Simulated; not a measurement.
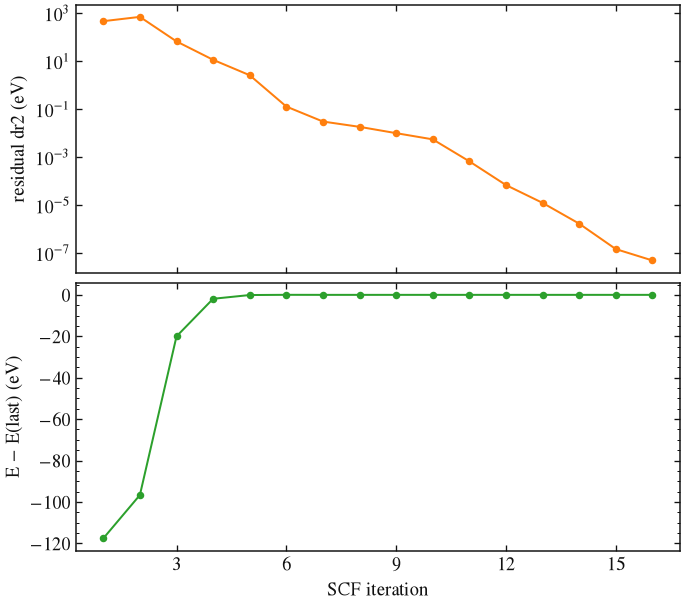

The plot shows the SCF iterations of a calculation: density residual dr2, Harris–Foulkes energy less its last value. The starting density is a sum of atomic densities corrected by a trained network.

LuSeI (slab, 3 atoms in the cell, total charge +4), run with an electronic-structure code.

```
crystal:
  lattice:
    - [4.2614498543, 0.0, 0.0]
    - [-2.1307249272, 3.6905238308, 0.0]
    - [0.0, 0.0, 32.0]
  atoms:
    - { symbol: Lu, position: [0.0, 0.0, 0.508052183] }
    - { symbol: Se, position: [0.3333333333, 0.6666666667, 0.5459452538] }
    - { symbol: I, position: [0.6666666667, 0.3333333333, 0.4460025633] }
  periodic: [true, true, false]
basis:
  ecutwfc: 420
kpoints:
  mp_grid: { grid: [6, 6, 1] }
hamiltonian:
  xc: pbe
  dispersion: d3bj
scf:
  occupations: { method: gaussian, width: 0.02 }
  max_iter: 75
output:
  forces: true
  eigenvalues: true
  stress: true
total_charge: 4
```

Command:
```bash
dft run input.yaml --threads 4 --pin off --max-ram 10240MiB --backend cpu --events-out ev --progress --plain --runs-dir out
```

Q: Was self-consistency reached?

A: It converged, after 16 iterations. The residual falls almost steadily, with no more than small rises or pauses.

Q: Is anything amiss with this input?

A: The input holds a fault (a charge that the system can't hold). The SCF closed all the same, which doesn't make the results meaningful for the real system.

Timing: the run behind this (3 atoms in its input) took 14 s on 4 threads of Arm Neoverse V1, with a peak memory of 0.8 GiB. The host was shared, and the program was a development build.
